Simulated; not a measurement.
# Single-point calculation, with input and output: AlCu3

The run: single-point calculation of AlCu3 (16 atoms in the cell). Method and program: DFT, PBE, plane waves, PAW, Ueff = 4 eV on Al f.

The structure was made by swapping elements on the sites of another compound; it need not be a known phase.

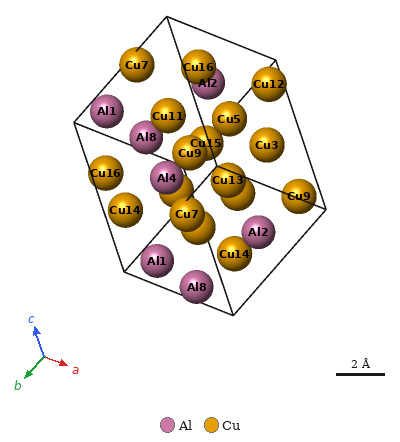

Fig. 1: The input geometry (spheres-only view of the reduced cell, seen at an oblique angle; atoms are numbered from 1 in the order of the input). An atom can appear more than once, as a periodic image.

Input:
```yaml
crystal:
  lattice:
    - [4.246596, -0.015715, 4.554879]
    - [4.247841, 0.012983, -4.556041]
    - [-4.248894, 5.20208, -0.015859]
  atoms:
    - { symbol: Al, position: [0.8432728233, 0.1694289024, 0.9957070172] }
    - { symbol: Al, position: [0.3258447766, 0.6526005378, 0.9962284249] }
    - { symbol: Cu, position: [0.6691466589, 0.3343821203, 0.5038162954] }
    - { symbol: Al, position: [0.1597992061, 0.8251539701, 0.4854598916] }
    - { symbol: Cu, position: [0.0811892003, 0.4117488641, 0.4962849632] }
    - { symbol: Cu, position: [0.5842114008, 0.9147053268, 0.4959698207] }
    - { symbol: Cu, position: [0.9160221966, 0.5784187093, 0.995377318] }
    - { symbol: Al, position: [0.4165349479, 0.0994292726, 0.0161654781] }
    - { symbol: Cu, position: [0.2050379132, 0.0398622402, 0.2485416575] }
    - { symbol: Cu, position: [0.7078345128, 0.5427962206, 0.2486256526] }
    - { symbol: Cu, position: [0.459063674, 0.2871805219, 0.7469464416] }
    - { symbol: Cu, position: [0.9594691007, 0.7874486405, 0.7470240026] }
    - { symbol: Cu, position: [0.7827657046, 0.9540661039, 0.237257127] }
    - { symbol: Cu, position: [0.2994695679, 0.461155368, 0.2611302655] }
    - { symbol: Cu, position: [0.0406080172, 0.1998129996, 0.7405901267] }
    - { symbol: Cu, position: [0.5402771649, 0.712387846, 0.7525896607] }
basis:
  ecutwfc: 420
kpoints:
  mp_grid: { grid: [6, 6, 6] }
hamiltonian:
  xc: pbe
  hubbard: { sites: [{ species: Al, l: f, u_eff: 4.0 }] }
scf:
  occupations: { method: gaussian, width: 0.1 }
  max_iter: 75
output:
  forces: true
  eigenvalues: true
  stress: true
```

Launch command:
```bash
dft run input.yaml --threads 4 --pin off --max-ram 9216MiB --backend cpu --events-out ev --progress --plain --runs-dir out
```

Output:
```
Error: inconsistent input (hamiltonian.hubbard.sites[].l, hamiltonian.hubbard.sites[].shell): the file of Al doesn't list 4f, and it can't be added: PBE doesn't bind the shell 4f of the free atom, whose level lies at +1.02 eV. Type an atom or ion with it (hamiltonian.pseudopotentials.projection_atoms), take another file or name another shell
```

Outcome:

```tsv
quantity	value
outcome	refused by the program
space group (tolerance 0.01 Å)	Cm (8)
hardware	4 threads of Intel Xeon @ 2.50GHz (Skylake/Cascade Lake), 64 GiB of memory available, shared host
```

Diagnosis:

A setting was made wrong on purpose: a U on a shell that isn't there (`hamiltonian.hubbard`). The program refused the input: “inconsistent input (hamiltonian.hubbard.sites[].l, hamiltonian.hubbard.sites[].shell): the file of Al doesn't list 4f, and it can't be added: PBE doesn't bind the shell 4f of the free atom, whose level lies at +1.02 eV …”

The run behind this (16 atoms in its input) lasted 0.12 s of wall time on 4 threads of Intel Xeon Platinum 8259CL (Skylake/Cascade Lake). The machine was shared with other jobs. The program was a development build.
